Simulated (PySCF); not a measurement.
# C4H8S (SMILES C1CC[S+]C1) (charge +1, doublet): what the fields show

Input

```
{"job": {"kind": "sp", "xc": "wB97X", "basis": "ma-def2-TZVP", "d3": "d3bj", "grid": 2}, "charge": 1, "multiplicity": 2}
C      0.549054    -0.860802    -0.290671
C     -0.853352    -0.584209     0.237167
C     -1.166064     0.868621    -0.105431
S      0.371477     1.792877     0.048928
C      1.411355     0.324899     0.129574
H      0.971891    -1.793949     0.108461
H      0.546646    -0.945749    -1.389091
H     -1.609010    -1.246950    -0.208496
H     -0.897635    -0.724689     1.328970
H     -1.460955     1.009836    -1.166574
H     -1.934238     1.373381     0.504425
H      1.727848     0.276198     1.192736
H      2.323032     0.515540    -0.461550
```

Run with:

```sh
OMP_NUM_THREADS=1 python redox_run.py task.json out
```

Geometry: PBE0-D3(BJ)/def2-SVP.

Theory: PySCF, DFT single point, gas phase, functional wB97X.

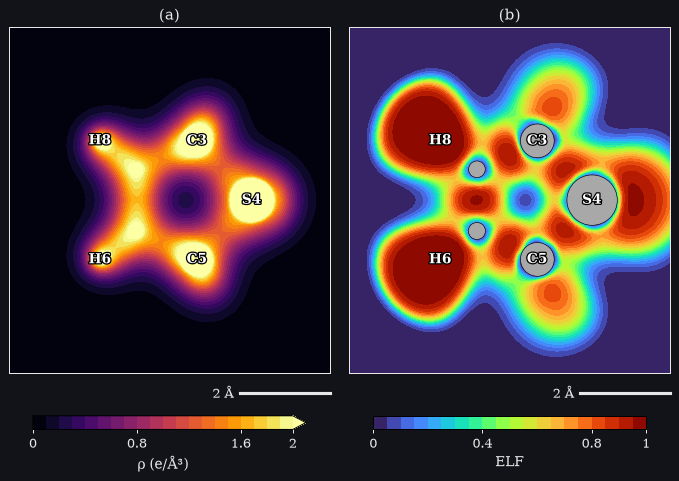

Figure 1. (a) total electron density; (b) electron localisation function on the plane of atoms C3, S4 and C5. Grey discs cover the atomic cores in the ELF map.

**What do the fields say about this system?**

Atoms in the plane: C, S and H.
C–S (1.80 Å): ρ is about 1.3 e/Å³ halfway; the ELF peaks at about 0.95 between the atoms: a shared electron pair.
The ELF also peaks beside S4, away from the bonds: non-bonding electrons, paired or unpaired.

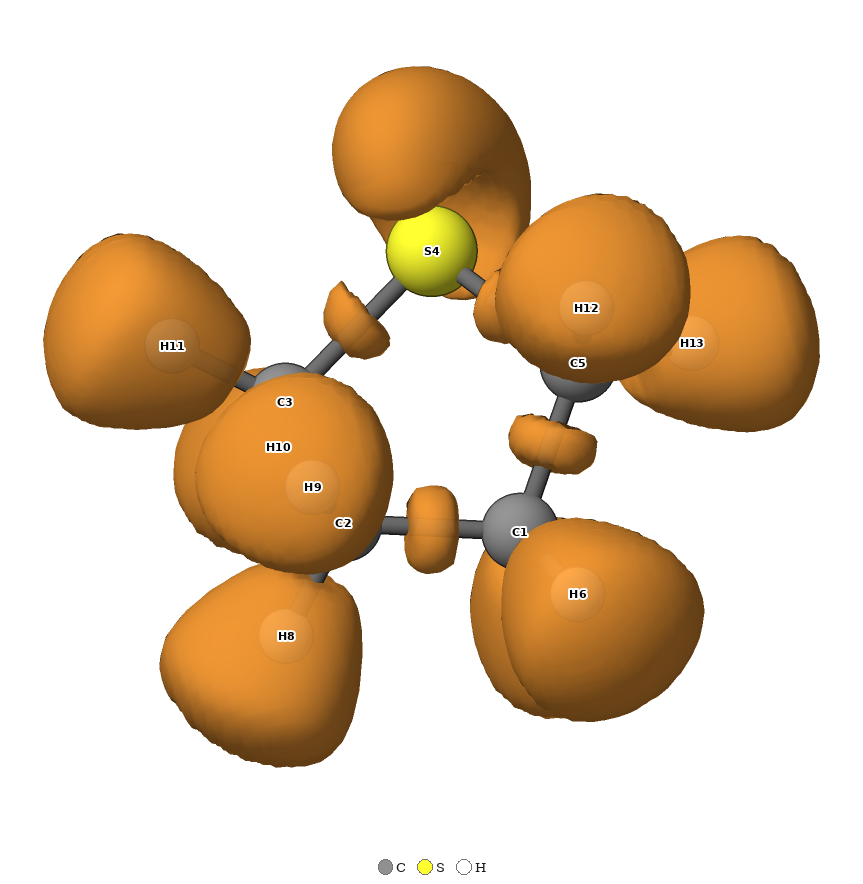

Figure 2. Isosurface of the electron localisation function at 0.85 (orange), seen at a tilt. Only the valence region is drawn (cores and ρ < 0.01 e/Å³ removed).

**Describe the localisation domains.**

The surface consists of three regions between bonded C–C atoms (shared pairs), two regions between bonded C–S atoms (shared pairs), eight regions around hydrogen nuclei and one lobe on S, pointing away from the bonds (non-bonding electrons, which may merge into one lobe). Along the contacts the grid gives the following. C–C (1.52 Å): the ELF peaks at about 0.95 between the atoms; localised, covalent bonding.

Timing: the PySCF run behind this (13 atoms in its input) took 30 s of wall time on one thread of Arm Neoverse V2, with a peak memory of 0.82 GiB. The host was shared with other jobs, which can slow a run.
